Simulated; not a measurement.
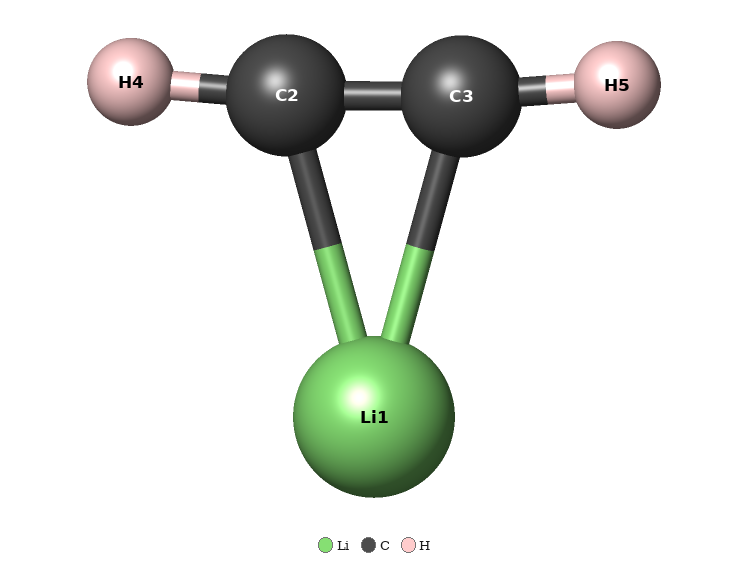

The species has charge +1 and is a spin singlet. Computed geometry: PBE0-D4/def2-TZVP optimisation. No frequency run is at hand to confirm it as a minimum.

Give these bond angles: C2–Li1–C3, Li1–C2–C3, Li1–C2–H4, C3–C2–H4.

```tsv
angle	degrees
C2–Li1–C3	30.6
Li1–C2–C3	74.7
Li1–C2–H4	109.9
C3–C2–H4	175.4
```

Cost: the PBE0-D4/def2-TZVP relaxation behind this (5 atoms in its input) took 5 s on 2 threads of Arm Neoverse V1. The host was shared, so the time is rough. The program was a development build.
